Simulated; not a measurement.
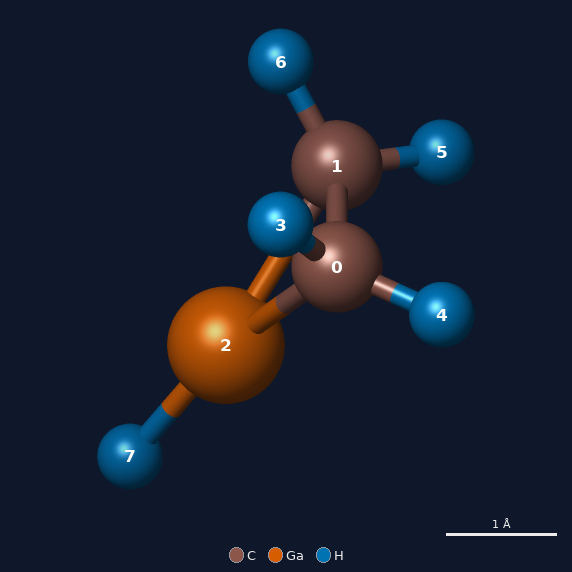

Starting geometry of the run. Atoms are numbered from 0, in the order of the input.

Input file:

```yaml
crystal:
  periodic: [false, false, false]
  atoms:
    - {symbol: C, position_ang: [-0.774806, 0.112522, -0.420854]}
    - {symbol: C, position_ang: [0.639056, 0.633221, -0.016639]}
    - {symbol: Ga, position_ang: [0.251242, -1.153751, 0.631705]}
    - {symbol: H, position_ang: [-0.933098, -0.063384, -1.482110]}
    - {symbol: H, position_ang: [-1.620963, 0.634082, 0.019750]}
    - {symbol: H, position_ang: [0.658862, 1.471245, 0.675894]}
    - {symbol: H, position_ang: [1.345375, 0.780986, -0.829905]}
    - {symbol: H, position_ang: [0.526432, -2.472020, 1.366259]}
basis:
  gaussian: {orbitals: "6-31G*"}
hamiltonian: {xc: {name: r2SCAN}}
md: {timestep: 1 fs, n_steps: 20, ensemble: nve, temperature: 300, initial_velocities: maxwell_boltzmann, seed: 176}
```

It was started with:

```sh
dft run in.yaml --threads 2 --pin off --events-out ev --progress --plain --max-ram 4352MiB
```

What the program printed (its end):

```
mean field -54521.73570175 eV, -2003.6368308794 hartree, gradient 1.3e-5 eV, S^2 0.000000; 1 other end points of the search recorded, 0 dependent functions left out
the calculation of the forces begins
reference -54521.73571546 eV, -2003.6368313832 hartree; 24, 24 occupied and 51, 51 virtual orbitals, 946 factors
md step    20: t =    20.00 fs  T =   119.4 K  F+E_penalty+E_count = -54521.73570175 eV  E_kin = 0.092577 eV  conserved = -54521.64312428 eV  (47 SCF iters)
Total energy: -54521.73571546 eV, -2003.6368313832 hartree
Atom 0 at    -0.826115     0.107391    -0.433269 Å, force     0.928593     0.206496     0.538934 eV/Å
Atom 1 at     0.637124     0.578449    -0.020115 Å, force    -0.137892     1.231353     0.197955 eV/Å
Atom 2 at     0.264606    -1.140794     0.636675 Å, force    -0.486121    -0.767490    -0.184462 eV/Å
Atom 3 at    -0.962560    -0.153575    -1.472637 Å, force     0.136605    -0.130881    -0.449537 eV/Å
Atom 4 at    -1.631166     0.747872    -0.098350 Å, force    -0.186793     0.177937     0.233104 eV/Å
Atom 5 at     0.647730     1.316235     0.814260 Å, force    -0.132763    -0.286125    -0.523924 eV/Å
Atom 6 at     1.419112     0.841476    -0.741422 Å, force    -0.222356    -0.147156    -0.091471 eV/Å
Atom 7 at     0.213525    -2.583582     1.093611 Å, force     0.100727    -0.284134     0.279401 eV/Å
Dipole moment:     0.090149    -0.001226     0.084741 e Å
```

The run converged.

The calculation behind this (8 atoms in its input) took 30 s of wall time on 2 threads of AMD EPYC 9B14. The host was shared, and the program was a development build.
